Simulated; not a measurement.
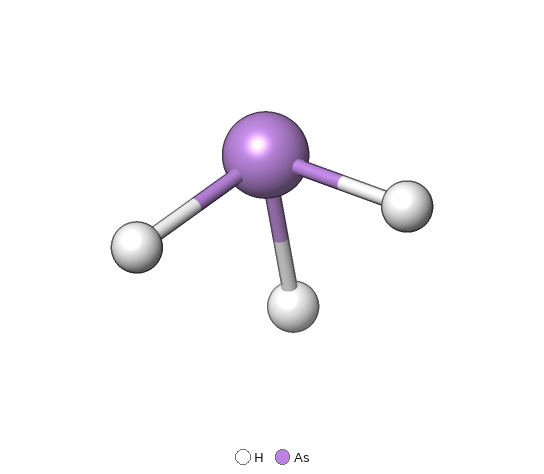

Every bond is drawn as one stick, whatever its order.

The geometry was computed by an optimisation with PBE0-D4/def2-TZVP.

Describe the molecule.

The molecule is AsH3. This geometry has C3v symmetry. Coordination: 1 As trigonal pyramidal.

More results for the same structure follow; atom numbers are the same in all pictures, views and colours differ.

### Electronic properties

Level of theory: RKS PBE0-D4/def2-TZVPP.

What does the calculation give?

- HOMO energy (Kohn–Sham orbital): −7.81 eV
- LUMO energy (Kohn–Sham orbital): 0.68 eV
- HOMO–LUMO gap: 8.49 eV

### Vibrations

Harmonic vibrations computed with RKS PBE0-D4/def2-TZVP at a stationary point of the same level.

**How many vibrational modes are there, and where do they lie?**

6 modes: 921, 1018, 1018, 2215, 2229, 2229 cm⁻¹.

### Dipole moment

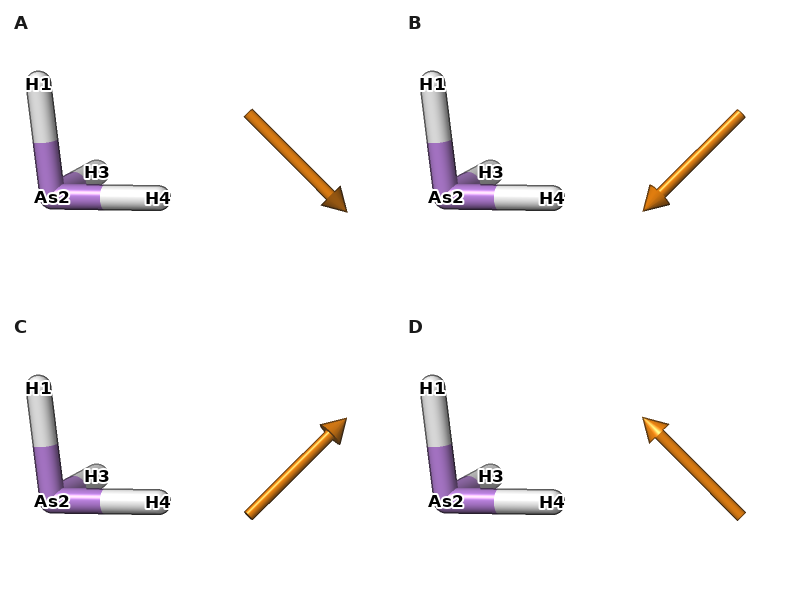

The same molecule four times, each with an arrow. Method: RKS PBE0-D4/def2-TZVP.

**Which arrow points along the dipole moment, from the negative to the positive end?**

C. The dipole moment is 0.34 D; it points from the side of As2 to the side of H1, H3, H4 (the outermost atoms at the two ends).

Wall times with 4 atoms in the input: PBE0-D4/def2-TZVPP, 0.25 s; PBE0-D4/def2-TZVP relaxation, 1.1 s; PBE0-D4/def2-TZVP vibrational analysis, 3.5 s. They ran on 8 threads of Arm Neoverse V2. Launch command: `dft run in.yaml --threads 8 --pin off --events-out ev --progress --plain --max-ram 19148MiB`. This isn't a like-for-like benchmark. The hosts were shared with other jobs. The program was a development build.
